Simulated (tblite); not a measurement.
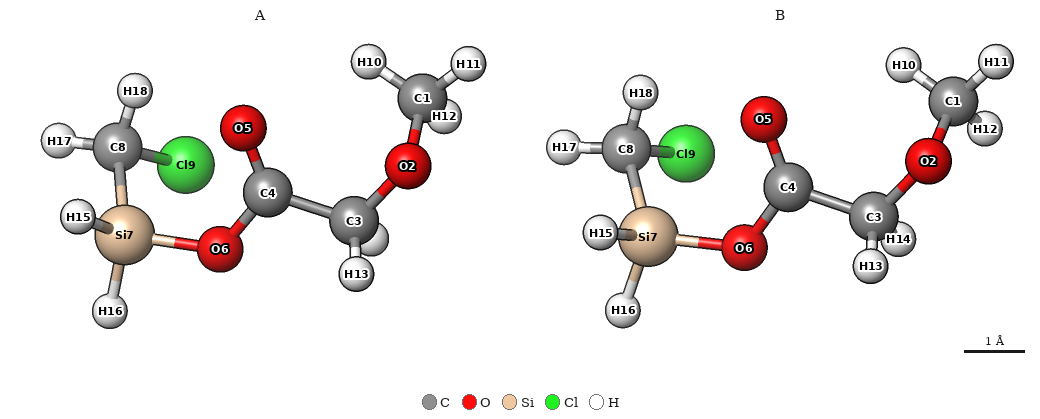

Two geometries of C4H9ClO3Si, drawn at one scale. One is the start of a relaxation, the other its converged end. A ball-and-stick model, seen at a tilt.

The calculation used GFN2-xTB geometry optimisation, gas phase in tblite. 

### Which geometry has the lower energy?

Structure A is the relaxed one. Over 91 geometry steps the energy falls by 0.256 eV. H12 moves most after the best rigid fit: 0.44 Å. By element the largest moves are H 0.44 Å, Cl 0.40 Å, O 0.23 Å, C 0.19 Å, Si 0.15 Å. Near-neighbour distances that change, for instance: Si7–C8 1.855 → 1.911 Å, O2–C3 1.431 → 1.396 Å, Si7–H15 1.487 → 1.458 Å, C4–O5 1.227 → 1.198 Å. Among the angles between lasting bonds that change: H15–Si7–H16 106.1° → 117.2°, O6–Si7–H16 107.4° → 98.2°, O6–Si7–C8 114.8° → 108.7°. The run took 0.64 s on 1 thread of Intel(R) Xeon(R) 6975P-C (shared host).
